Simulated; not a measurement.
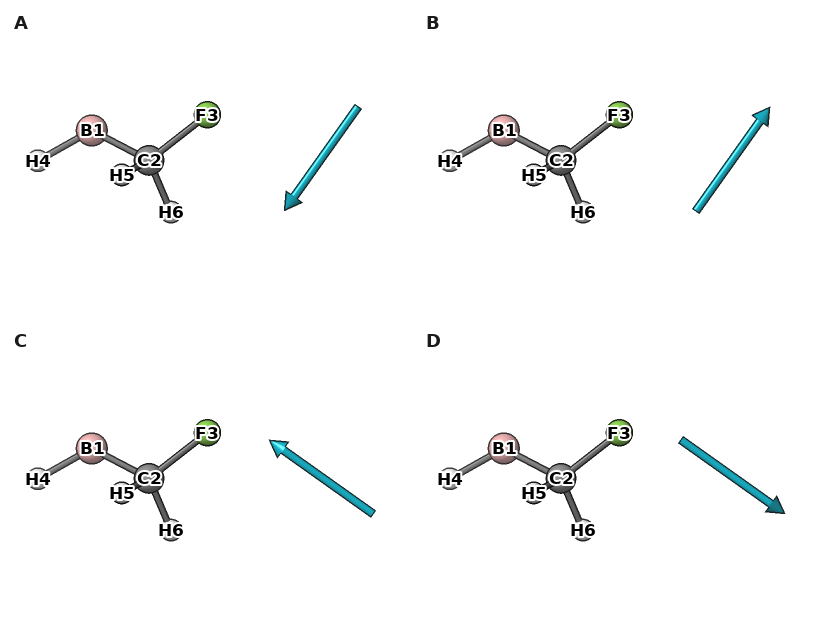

The same molecule four times, each with an arrow. The species is neutral and a spin doublet. Computed geometry: PBE0-D4/def2-TZVP optimisation. No frequency run is at hand to confirm it as a minimum. Properties computed with UKS PBE0-D4/def2-TZVP.

### Which arrow points along the dipole moment, from the negative to the positive end?

A. The dipole moment is 2.12 D; it points from the side of F3 to the side of H4 (the outermost atoms at the two ends).

The PBE0-D4/def2-TZVP relaxation behind this (6 atoms in its input) took 13 s on 2 threads of Arm Neoverse V2. The host was shared, so the time is rough. The program was a development build.
